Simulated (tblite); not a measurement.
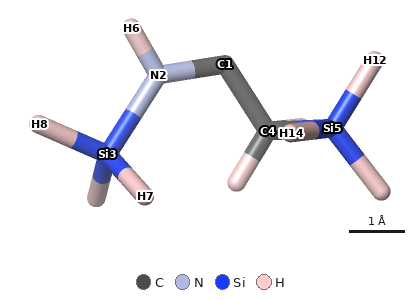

**Figure 1.** The structure (stick view, seen at a tilt; atoms are numbered from 1 in the order of the input). Bond lengths as drawn: C–C 1.46 Å, C–H 1.09 to 1.10 Å, C–N 1.33 Å, C–Si 1.92 Å, H–N 1.01 Å, H–Si 1.46 to 1.47 Å and N–Si 1.77 Å.

Frequency calculation, with input and output: C2H9NSi2

C2H9NSi2, SMILES [SiH3]C[C]N[SiH3], computed with GFN2-xTB harmonic vibrations, gas phase (tblite 0.8.0).

### Input file
```
{"job": {"kind": "ir", "xc": "GFN2-xTB", "basis": "xTB"}, "charge": 0, "multiplicity": 1}
C      0.199764    -0.342139     1.309554
N      1.287521    -0.555973     0.574241
Si     1.538011    -0.944889    -1.134312
C     -1.054826    -0.355988     0.555417
Si    -1.459903     1.512454     0.420108
H      2.145223    -0.480453     1.110806
H      1.013339     0.129732    -1.975299
H      2.993547    -1.031796    -1.229210
H      0.911448    -2.228262    -1.447184
H     -1.015306    -0.818793    -0.440983
H     -1.848687    -0.816770     1.142223
H     -1.542521     2.099406     1.754291
H     -2.744314     1.642410    -0.276670
H     -0.423297     2.191061    -0.362981
```

The first line tells a small driver script what to run in tblite; the rest is the geometry in Å.

Run as:
```bash
OMP_NUM_THREADS=1 python <driver script> task.json out
```

### Output
```
mode    cm-1     km/mol
  1      73.1      0.96
  2      91.6      0.36
  3     116.4      0.64
  4     145.0      0.79
  5     227.5      0.14
  6     312.5     12.40
  7     476.1      8.46
  8     515.9     32.49
  9     535.8     62.62
 10     567.8     83.72
 11     617.6    105.07
 12     654.2     83.10
 13     717.2      7.77
 14     741.8     25.66
 15     770.4     78.22
 16     774.0    519.97
 17     783.2     15.16
 18     790.5    304.64
 19     795.6    318.50
 20     807.5    253.24
 21     844.9     68.38
 22    1023.7     10.97
 23    1080.2    179.96
 24    1127.9     40.48
 25    1343.8     77.82
 26    1354.7    167.96
 27    1445.2      5.62
 28    2234.3    386.50
 29    2245.2    181.14
 30    2270.8    473.93
 31    2276.1    245.42
 32    2284.8    208.60
 33    2299.6    277.23
 34    2834.6    117.39
 35    2988.2     33.31
 36    3353.9      0.40
```

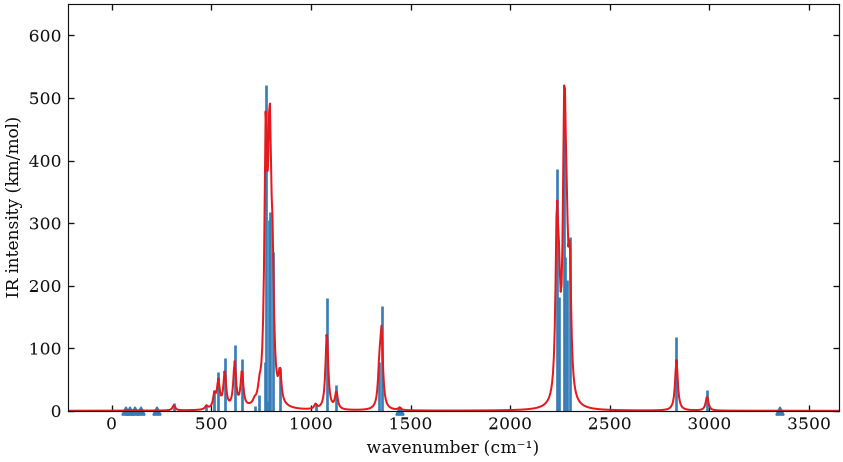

**Figure 2.** Harmonic infrared spectrum, unscaled: sticks (degenerate modes added up, dark ones marked on the axis) with a Lorentzian envelope of 16 cm⁻¹ full width, scaled to the tallest stick. 36 modes from 73 to 3354 cm⁻¹, none imaginary. The strongest line is at 774 cm⁻¹ (520 km/mol).

### Results in brief

```tsv
quantity	value
outcome	converged
hardware	1 CPU thread, shared host
wall time	0.68 s
peak memory	0.19 GiB
```

Hardware: one thread of Arm Neoverse N1. The machine was shared with other jobs.
